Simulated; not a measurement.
## Run report: GeH₆O, molecular dynamics (part 1 of 4)

System: GeH₆O.
Method: RHF/def2-SVP.

It belongs to a series of runs on one base structure; here: dynamics from the highest image of the converged band. Figures and captions count atoms from 1; the log counts them from 0 in places.

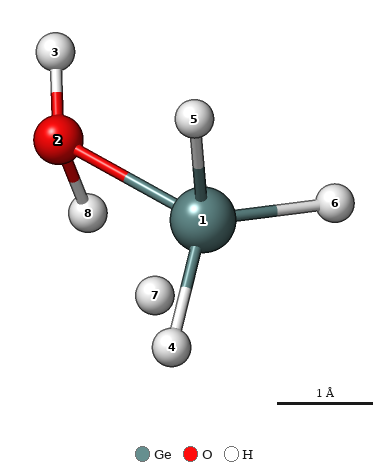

The structure as given in the input (ball-and-stick view, seen at a tilt; atoms are numbered from 1 in the order of the input). Sticks mark near contacts. Bond lengths as drawn: Ge–H 1.52 to 1.55 Å, Ge–O 1.97 Å and H–O 0.95 to 1.12 Å.

### Input
```yaml
crystal:
  periodic: [false, false, false]
  atoms:
    - { symbol: Ge, position_ang: [0.001394, -0.033256, -0.03639] }
    - { symbol: O, position_ang: [0.190763, -0.28971, 1.909143] }
    - { symbol: H, position_ang: [-0.547618, -0.316651, 2.508375] }
    - { symbol: H, position_ang: [1.282624, 0.411767, -0.727245] }
    - { symbol: H, position_ang: [-0.843436, 1.245403, 0.209042] }
    - { symbol: H, position_ang: [-0.919988, -0.988209, -0.790888] }
    - { symbol: H, position_ang: [0.978541, -1.686163, 0.545894] }
    - { symbol: H, position_ang: [0.664121, -1.227781, 1.520369] }
basis:
  gaussian: { orbitals: def2-SVP }
hamiltonian:
  xc: hf
md:
  timestep: 0.5
  n_steps: 200
  ensemble: nve
  temperature: 100.0
  initial_velocities: maxwell_boltzmann
  seed: 8937
```

Run on 1 thread of Arm Neoverse V1, 24 GiB of memory available, shared host.

Run as:
```bash
dft run input.yaml --threads 1 --pin off --max-ram 2048MiB --backend cpu --events-out ev --progress --plain --runs-dir out
```

### What the program printed
```
Engine: dft, aarch64-unknown-linux-gnu
Functional definition: HF
  exchange = exact_x
  correlation = 0
815 factors; integrals over basis functions are off by at most 2.4e-4 eV
mean field evaluation 1: about -58591.8603 eV, gradient 2.8e1 eV
mean field evaluation 2: about -58591.8879 eV, gradient 2.8e1 eV
mean field evaluation 4: about -58593.6015 eV, gradient 2.3e0 eV
mean field evaluation 8: about -58593.6243 eV, gradient 4.4e-4 eV
mean field -58593.62432939 eV, -2153.2759779200 hartree, gradient 1.7e-5 eV, S^2 0.000000; 0 other end points of the search recorded, 0 dependent functions left out
the calculation of the forces begins
reference -58593.62432939 eV, -2153.2759779200 hartree; 23, 23 occupied and 53, 53 virtual orbitals, 815 factors
md step     0: t =     0.00 fs  T =   100.0 K  F+E_penalty+E_count = -58593.62432939 eV  E_kin = 0.077556 eV  conserved = -58593.54677339 eV  (31 SCF iters)
these checks for a lower state are left out or cut short: starts, cluster_reference, orbital_swaps, neighbouring_geometries, increment
815 factors; integrals over basis functions are off by at most 2.4e-4 eV
mean field evaluation 16: about -58593.6233 eV, gradient 8.9e-4 eV
mean field -58593.62330602 eV, -2153.2759403119 hartree, gradient 2.4e-5 eV, S^2 0.000000; 0 other end points of the search recorded, 0 dependent functions left out
the calculation of the forces begins
reference -58593.62330602 eV, -2153.2759403119 hartree; 23, 23 occupied and 53, 53 virtual orbitals, 815 factors
md step     1: t =     0.50 fs  T =    98.7 K  F+E_penalty+E_count = -58593.62330602 eV  E_kin = 0.076540 eV  conserved = -58593.54676553 eV  (32 SCF iters)
[... from here on the SCF iterations and repeated set-up lines of each step are left out, up to the last step ...]
md step     2: t =     1.00 fs  T =    95.0 K  F+E_penalty+E_count = -58593.62040537 eV  E_kin = 0.073664 eV  conserved = -58593.54674142 eV  (33 SCF iters)
md step     3: t =     1.50 fs  T =    89.4 K  F+E_penalty+E_count = -58593.61601390 eV  E_kin = 0.069308 eV  conserved = -58593.54670624 eV  (33 SCF iters)
md step     4: t =     2.00 fs  T =    82.6 K  F+E_penalty+E_count = -58593.61069237 eV  E_kin = 0.064025 eV  conserved = -58593.54666697 eV  (33 SCF iters)
md step     5: t =     2.50 fs  T =    75.3 K  F+E_penalty+E_count = -58593.60506676 eV  E_kin = 0.058437 eV  conserved = -58593.54662982 eV  (32 SCF iters)
md step     6: t =     3.00 fs  T =    68.5 K  F+E_penalty+E_count = -58593.59973241 eV  E_kin = 0.053134 eV  conserved = -58593.54659829 eV  (33 SCF iters)
md step     7: t =     3.50 fs  T =    62.7 K  F+E_penalty+E_count = -58593.59519713 eV  E_kin = 0.048624 eV  conserved = -58593.54657329 eV  (33 SCF iters)
md step     8: t =     4.00 fs  T =    58.4 K  F+E_penalty+E_count = -58593.59186598 eV  E_kin = 0.045312 eV  conserved = -58593.54655376 eV  (33 SCF iters)
md step     9: t =     4.50 fs  T =    56.1 K  F+E_penalty+E_count = -58593.59005660 eV  E_kin = 0.043519 eV  conserved = -58593.54653759 eV  (33 SCF iters)
md step    10: t =     5.00 fs  T =    56.1 K  F+E_penalty+E_count = -58593.59003150 eV  E_kin = 0.043510 eV  conserved = -58593.54652182 eV  (33 SCF iters)
md step    11: t =     5.50 fs  T =    58.7 K  F+E_penalty+E_count = -58593.59204440 eV  E_kin = 0.045542 eV  conserved = -58593.54650220 eV  (32 SCF iters)
md step    12: t =     6.00 fs  T =    64.4 K  F+E_penalty+E_count = -58593.59640827 eV  E_kin = 0.049936 eV  conserved = -58593.54647220 eV  (32 SCF iters)
md step    13: t =     6.50 fs  T =    73.7 K  F+E_penalty+E_count = -58593.60359931 eV  E_kin = 0.057177 eV  conserved = -58593.54642252 eV  (32 SCF iters)
md step    14: t =     7.00 fs  T =    87.8 K  F+E_penalty+E_count = -58593.61440563 eV  E_kin = 0.068064 eV  conserved = -58593.54634168 eV  (33 SCF iters)
md step    15: t =     7.50 fs  T =   108.2 K  F+E_penalty+E_count = -58593.63011442 eV  E_kin = 0.083897 eV  conserved = -58593.54621785 eV  (33 SCF iters)
md step    16: t =     8.00 fs  T =   137.5 K  F+E_penalty+E_count = -58593.65270721 eV  E_kin = 0.106663 eV  conserved = -58593.54604393 eV  (33 SCF iters)
md step    17: t =     8.50 fs  T =   179.4 K  F+E_penalty+E_count = -58593.68499006 eV  E_kin = 0.139163 eV  conserved = -58593.54582685 eV  (33 SCF iters)
md step    18: t =     9.00 fs  T =   238.4 K  F+E_penalty+E_count = -58593.73051912 eV  E_kin = 0.184914 eV  conserved = -58593.54560507 eV  (32 SCF iters)
md step    19: t =     9.50 fs  T =   319.2 K  F+E_penalty+E_count = -58593.79307261 eV  E_kin = 0.247597 eV  conserved = -58593.54547514 eV  (34 SCF iters)
md step    20: t =    10.00 fs  T =   425.1 K  F+E_penalty+E_count = -58593.87530019 eV  E_kin = 0.329683 eV  conserved = -58593.54561708 eV  (32 SCF iters)
md step    21: t =    10.50 fs  T =   554.4 K  F+E_penalty+E_count = -58593.97623313 eV  E_kin = 0.429957 eV  conserved = -58593.54627615 eV  (32 SCF iters)
md step    22: t =    11.00 fs  T =   696.9 K  F+E_penalty+E_count = -58594.08808768 eV  E_kin = 0.540499 eV  conserved = -58593.54758896 eV  (32 SCF iters)
md step    23: t =    11.50 fs  T =   832.9 K  F+E_penalty+E_count = -58594.19510651 eV  E_kin = 0.645958 eV  conserved = -58593.54914851 eV  (32 SCF iters)
md step    24: t =    12.00 fs  T =   942.5 K  F+E_penalty+E_count = -58594.28059750 eV  E_kin = 0.731002 eV  conserved = -58593.54959551 eV  (32 SCF iters)
md step    25: t =    12.50 fs  T =  1030.0 K  F+E_penalty+E_count = -58594.34635234 eV  E_kin = 0.798796 eV  conserved = -58593.54755609 eV  (32 SCF iters)
md step    26: t =    13.00 fs  T =  1139.4 K  F+E_penalty+E_count = -58594.42825960 eV  E_kin = 0.883649 eV  conserved = -58593.54461091 eV  (32 SCF iters)
md step    27: t =    13.50 fs  T =  1321.0 K  F+E_penalty+E_count = -58594.56954288 eV  E_kin = 1.024536 eV  conserved = -58593.54500712 eV  (33 SCF iters)
md step    28: t =    14.00 fs  T =  1566.1 K  F+E_penalty+E_count = -58594.76340784 eV  E_kin = 1.214583 eV  conserved = -58593.54882461 eV  (33 SCF iters)
md step    29: t =    14.50 fs  T =  1806.7 K  F+E_penalty+E_count = -58594.95285542 eV  E_kin = 1.401194 eV  conserved = -58593.55166183 eV  (33 SCF iters)
md step    30: t =    15.00 fs  T =  1985.3 K  F+E_penalty+E_count = -58595.09124307 eV  E_kin = 1.539702 eV  conserved = -58593.55154057 eV  (33 SCF iters)
md step    31: t =    15.50 fs  T =  2095.3 K  F+E_penalty+E_count = -58595.17469278 eV  E_kin = 1.624999 eV  conserved = -58593.54969427 eV  (34 SCF iters)
md step    32: t =    16.00 fs  T =  2166.4 K  F+E_penalty+E_count = -58595.22782542 eV  E_kin = 1.680141 eV  conserved = -58593.54768413 eV  (33 SCF iters)
md step    33: t =    16.50 fs  T =  2235.9 K  F+E_penalty+E_count = -58595.28035804 eV  E_kin = 1.734067 eV  conserved = -58593.54629087 eV  (33 SCF iters)
md step    34: t =    17.00 fs  T =  2331.1 K  F+E_penalty+E_count = -58595.35366499 eV  E_kin = 1.807893 eV  conserved = -58593.54577161 eV  (33 SCF iters)
md step    35: t =    17.50 fs  T =  2462.0 K  F+E_penalty+E_count = -58595.45561992 eV  E_kin = 1.909398 eV  conserved = -58593.54622194 eV  (33 SCF iters)
md step    36: t =    18.00 fs  T =  2618.8 K  F+E_penalty+E_count = -58595.57874646 eV  E_kin = 2.031069 eV  conserved = -58593.54767726 eV  (32 SCF iters)
md step    37: t =    18.50 fs  T =  2772.6 K  F+E_penalty+E_count = -58595.70024484 eV  E_kin = 2.150352 eV  conserved = -58593.54989314 eV  (32 SCF iters)
md step    38: t =    19.00 fs  T =  2882.4 K  F+E_penalty+E_count = -58595.78731612 eV  E_kin = 2.235501 eV  conserved = -58593.55181508 eV  (32 SCF iters)
md step    39: t =    19.50 fs  T =  2918.7 K  F+E_penalty+E_count = -58595.81501664 eV  E_kin = 2.263657 eV  conserved = -58593.55135993 eV  (32 SCF iters)
md step    40: t =    20.00 fs  T =  2899.9 K  F+E_penalty+E_count = -58595.79650984 eV  E_kin = 2.249058 eV  conserved = -58593.54745221 eV  (34 SCF iters)
md step    41: t =    20.50 fs  T =  2899.6 K  F+E_penalty+E_count = -58595.79270507 eV  E_kin = 2.248850 eV  conserved = -58593.54385459 eV  (33 SCF iters)
md step    42: t =    21.00 fs  T =  2977.9 K  F+E_penalty+E_count = -58595.85514865 eV  E_kin = 2.309548 eV  conserved = -58593.54560069 eV  (33 SCF iters)
md step    43: t =    21.50 fs  T =  3105.9 K  F+E_penalty+E_count = -58595.95895215 eV  E_kin = 2.408836 eV  conserved = -58593.55011570 eV  (33 SCF iters)
md step    44: t =    22.00 fs  T =  3203.5 K  F+E_penalty+E_count = -58596.03651116 eV  E_kin = 2.484491 eV  conserved = -58593.55202010 eV  (33 SCF iters)
md step    45: t =    22.50 fs  T =  3227.0 K  F+E_penalty+E_count = -58596.05347239 eV  E_kin = 2.502700 eV  conserved = -58593.55077199 eV  (33 SCF iters)
md step    46: t =    23.00 fs  T =  3190.9 K  F+E_penalty+E_count = -58596.02320139 eV  E_kin = 2.474735 eV  conserved = -58593.54846680 eV  (33 SCF iters)
md step    47: t =    23.50 fs  T =  3136.1 K  F+E_penalty+E_count = -58595.97882728 eV  E_kin = 2.432261 eV  conserved = -58593.54656625 eV  (33 SCF iters)
md step    48: t =    24.00 fs  T =  3099.7 K  F+E_penalty+E_count = -58595.94957707 eV  E_kin = 2.403998 eV  conserved = -58593.54557951 eV  (33 SCF iters)
md step    49: t =    24.50 fs  T =  3101.7 K  F+E_penalty+E_count = -58595.95114275 eV  E_kin = 2.405564 eV  conserved = -58593.54557881 eV  (23 SCF iters)
md step    50: t =    25.00 fs  T =  3142.2 K  F+E_penalty+E_count = -58595.98352270 eV  E_kin = 2.436960 eV  conserved = -58593.54656267 eV  (23 SCF iters)
md step    51: t =    25.50 fs  T =  3201.1 K  F+E_penalty+E_count = -58596.03106067 eV  E_kin = 2.482612 eV  conserved = -58593.54844827 eV  (23 SCF iters)
md step    52: t =    26.00 fs  T =  3241.6 K  F+E_penalty+E_count = -58596.06479707 eV  E_kin = 2.514088 eV  conserved = -58593.55070899 eV  (23 SCF iters)
md step    53: t =    26.50 fs  T =  3224.3 K  F+E_penalty+E_count = -58596.05246518 eV  E_kin = 2.500629 eV  conserved = -58593.55183576 eV  (22 SCF iters)
md step    54: t =    27.00 fs  T =  3136.7 K  F+E_penalty+E_count = -58595.98250460 eV  E_kin = 2.432700 eV  conserved = -58593.54980482 eV  (22 SCF iters)
md step    55: t =    27.50 fs  T =  3024.5 K  F+E_penalty+E_count = -58595.89099041 eV  E_kin = 2.345683 eV  conserved = -58593.54530707 eV  (23 SCF iters)
md step    56: t =    28.00 fs  T =  2967.3 K  F+E_penalty+E_count = -58595.84505047 eV  E_kin = 2.301334 eV  conserved = -58593.54371623 eV  (23 SCF iters)
md step    57: t =    28.50 fs  T =  2991.4 K  F+E_penalty+E_count = -58595.86733582 eV  E_kin = 2.320008 eV  conserved = -58593.54732765 eV  (23 SCF iters)
md step    58: t =    29.00 fs  T =  3036.3 K  F+E_penalty+E_count = -58595.90594122 eV  E_kin = 2.354838 eV  conserved = -58593.55110332 eV  (23 SCF iters)
md step    59: t =    29.50 fs  T =  3030.4 K  F+E_penalty+E_count = -58595.90173890 eV  E_kin = 2.350272 eV  conserved = -58593.55146687 eV  (22 SCF iters)
md step    60: t =    30.00 fs  T =  2957.3 K  F+E_penalty+E_count = -58595.84308212 eV  E_kin = 2.293577 eV  conserved = -58593.54950485 eV  (22 SCF iters)
md step    61: t =    30.50 fs  T =  2847.7 K  F+E_penalty+E_count = -58595.75578025 eV  E_kin = 2.208557 eV  conserved = -58593.54722302 eV  (23 SCF iters)
md step    62: t =    31.00 fs  T =  2744.1 K  F+E_penalty+E_count = -58595.67383208 eV  E_kin = 2.128206 eV  conserved = -58593.54562623 eV  (23 SCF iters)
md step    63: t =    31.50 fs  T =  2678.3 K  F+E_penalty+E_count = -58595.62215984 eV  E_kin = 2.077168 eV  conserved = -58593.54499206 eV  (22 SCF iters)
md step    64: t =    32.00 fs  T =  2663.3 K  F+E_penalty+E_count = -58595.61092450 eV  E_kin = 2.065585 eV  conserved = -58593.54533937 eV  (22 SCF iters)
md step    65: t =    32.50 fs  T =  2692.1 K  F+E_penalty+E_count = -58595.63453746 eV  E_kin = 2.087874 eV  conserved = -58593.54666302 eV  (22 SCF iters)
md step    66: t =    33.00 fs  T =  2737.9 K  F+E_penalty+E_count = -58595.67217347 eV  E_kin = 2.123410 eV  conserved = -58593.54876372 eV  (22 SCF iters)
md step    67: t =    33.50 fs  T =  2761.1 K  F+E_penalty+E_count = -58595.69221937 eV  E_kin = 2.141421 eV  conserved = -58593.55079809 eV  (30 SCF iters)
md step    68: t =    34.00 fs  T =  2728.9 K  F+E_penalty+E_count = -58595.66731591 eV  E_kin = 2.116460 eV  conserved = -58593.55085626 eV  (22 SCF iters)
md step    69: t =    34.50 fs  T =  2650.1 K  F+E_penalty+E_count = -58595.60279350 eV  E_kin = 2.055318 eV  conserved = -58593.54747565 eV  (21 SCF iters)
md step    70: t =    35.00 fs  T =  2590.9 K  F+E_penalty+E_count = -58595.55284247 eV  E_kin = 2.009374 eV  conserved = -58593.54346843 eV  (22 SCF iters)
md step    71: t =    35.50 fs  T =  2619.1 K  F+E_penalty+E_count = -58595.57552760 eV  E_kin = 2.031253 eV  conserved = -58593.54427503 eV  (22 SCF iters)
md step    72: t =    36.00 fs  T =  2721.3 K  F+E_penalty+E_count = -58595.65933360 eV  E_kin = 2.110554 eV  conserved = -58593.54877918 eV  (21 SCF iters)
md step    73: t =    36.50 fs  T =  2819.1 K  F+E_penalty+E_count = -58595.73777337 eV  E_kin = 2.186388 eV  conserved = -58593.55138497 eV  (21 SCF iters)
md step    74: t =    37.00 fs  T =  2857.5 K  F+E_penalty+E_count = -58595.76679514 eV  E_kin = 2.216142 eV  conserved = -58593.55065304 eV  (21 SCF iters)
md step    75: t =    37.50 fs  T =  2840.6 K  F+E_penalty+E_count = -58595.75157051 eV  E_kin = 2.203090 eV  conserved = -58593.54848036 eV  (21 SCF iters)
md step    76: t =    38.00 fs  T =  2805.6 K  F+E_penalty+E_count = -58595.72245031 eV  E_kin = 2.175924 eV  conserved = -58593.54652590 eV  (21 SCF iters)
md step    77: t =    38.50 fs  T =  2789.9 K  F+E_penalty+E_count = -58595.70917100 eV  E_kin = 2.163748 eV  conserved = -58593.54542273 eV  (22 SCF iters)
md step    78: t =    39.00 fs  T =  2815.9 K  F+E_penalty+E_count = -58595.72918124 eV  E_kin = 2.183895 eV  conserved = -58593.54528628 eV  (23 SCF iters)
md step    79: t =    39.50 fs  T =  2886.3 K  F+E_penalty+E_count = -58595.78464792 eV  E_kin = 2.238528 eV  conserved = -58593.54611972 eV  (22 SCF iters)
md step    80: t =    40.00 fs  T =  2984.1 K  F+E_penalty+E_count = -58595.86222127 eV  E_kin = 2.314345 eV  conserved = -58593.54787671 eV  (22 SCF iters)
md step    81: t =    40.50 fs  T =  3074.5 K  F+E_penalty+E_count = -58595.93462311 eV  E_kin = 2.384456 eV  conserved = -58593.55016673 eV  (22 SCF iters)
md step    82: t =    41.00 fs  T =  3116.1 K  F+E_penalty+E_count = -58595.96845903 eV  E_kin = 2.416754 eV  conserved = -58593.55170519 eV  (22 SCF iters)
md step    83: t =    41.50 fs  T =  3087.9 K  F+E_penalty+E_count = -58595.94526881 eV  E_kin = 2.394858 eV  conserved = -58593.55041073 eV  (21 SCF iters)
md step    84: t =    42.00 fs  T =  3022.8 K  F+E_penalty+E_count = -58595.89043739 eV  E_kin = 2.344327 eV  conserved = -58593.54611010 eV  (22 SCF iters)
md step    85: t =    42.50 fs  T =  2998.7 K  F+E_penalty+E_count = -58595.86924691 eV  E_kin = 2.325700 eV  conserved = -58593.54354736 eV  (23 SCF iters)
md step    86: t =    43.00 fs  T =  3058.1 K  F+E_penalty+E_count = -58595.91814702 eV  E_kin = 2.371719 eV  conserved = -58593.54642833 eV  (23 SCF iters)
md step    87: t =    43.50 fs  T =  3152.9 K  F+E_penalty+E_count = -58595.99589109 eV  E_kin = 2.445225 eV  conserved = -58593.55066635 eV  (22 SCF iters)
md step    88: t =    44.00 fs  T =  3205.2 K  F+E_penalty+E_count = -58596.03758574 eV  E_kin = 2.485826 eV  conserved = -58593.55175926 eV  (22 SCF iters)
md step    89: t =    44.50 fs  T =  3185.5 K  F+E_penalty+E_count = -58596.02063613 eV  E_kin = 2.470516 eV  conserved = -58593.55012056 eV  (22 SCF iters)
md step    90: t =    45.00 fs  T =  3116.8 K  F+E_penalty+E_count = -58595.96511793 eV  E_kin = 2.417290 eV  conserved = -58593.54782788 eV  (23 SCF iters)
md step    91: t =    45.50 fs  T =  3041.0 K  F+E_penalty+E_count = -58595.90455613 eV  E_kin = 2.358453 eV  conserved = -58593.54610279 eV  (23 SCF iters)
md step    92: t =    46.00 fs  T =  2991.9 K  F+E_penalty+E_count = -58595.86572189 eV  E_kin = 2.320417 eV  conserved = -58593.54530518 eV  (24 SCF iters)
md step    93: t =    46.50 fs  T =  2986.0 K  F+E_penalty+E_count = -58595.86132342 eV  E_kin = 2.315844 eV  conserved = -58593.54547973 eV  (24 SCF iters)
md step    94: t =    47.00 fs  T =  3019.6 K  F+E_penalty+E_count = -58595.88850541 eV  E_kin = 2.341878 eV  conserved = -58593.54662728 eV  (23 SCF iters)
md step    95: t =    47.50 fs  T =  3069.3 K  F+E_penalty+E_count = -58595.92907774 eV  E_kin = 2.380455 eV  conserved = -58593.54862256 eV  (34 SCF iters)
md step    96: t =    48.00 fs  T =  3097.1 K  F+E_penalty+E_count = -58595.95273702 eV  E_kin = 2.401953 eV  conserved = -58593.55078406 eV  (32 SCF iters)
md step    97: t =    48.50 fs  T =  3066.3 K  F+E_penalty+E_count = -58595.92946269 eV  E_kin = 2.378069 eV  conserved = -58593.55139325 eV  (32 SCF iters)
md step    98: t =    49.00 fs  T =  2975.1 K  F+E_penalty+E_count = -58595.85600219 eV  E_kin = 2.307373 eV  conserved = -58593.54862943 eV  (32 SCF iters)
md step    99: t =    49.50 fs  T =  2880.7 K  F+E_penalty+E_count = -58595.77842126 eV  E_kin = 2.234175 eV  conserved = -58593.54424669 eV  (33 SCF iters)
md step   100: t =    50.00 fs  T =  2858.8 K  F+E_penalty+E_count = -58595.76105467 eV  E_kin = 2.217189 eV  conserved = -58593.54386526 eV  (35 SCF iters)
md step   101: t =    50.50 fs  T =  2915.6 K  F+E_penalty+E_count = -58595.80927458 eV  E_kin = 2.261207 eV  conserved = -58593.54806790 eV  (33 SCF iters)
md step   102: t =    51.00 fs  T =  2979.3 K  F+E_penalty+E_count = -58595.86188855 eV  E_kin = 2.310589 eV  conserved = -58593.55129957 eV  (32 SCF iters)
md step   103: t =    51.50 fs  T =  2985.5 K  F+E_penalty+E_count = -58595.86654079 eV  E_kin = 2.315472 eV  conserved = -58593.55106845 eV  (32 SCF iters)
md step   104: t =    52.00 fs  T =  2929.0 K  F+E_penalty+E_count = -58595.82056289 eV  E_kin = 2.271600 eV  conserved = -58593.54896334 eV  (32 SCF iters)
md step   105: t =    52.50 fs  T =  2844.1 K  F+E_penalty+E_count = -58595.75261362 eV  E_kin = 2.205777 eV  conserved = -58593.54683704 eV  (33 SCF iters)
md step   106: t =    53.00 fs  T =  2771.2 K  F+E_penalty+E_count = -58595.69473583 eV  E_kin = 2.149236 eV  conserved = -58593.54549966 eV  (33 SCF iters)
md step   107: t =    53.50 fs  T =  2737.2 K  F+E_penalty+E_count = -58595.66801227 eV  E_kin = 2.122884 eV  conserved = -58593.54512802 eV  (33 SCF iters)
```

Time and hardware: the run behind this (8 atoms in its input) took 3.2 min of wall time on one thread of Arm Neoverse V1. The machine was shared, and the program was a development build.
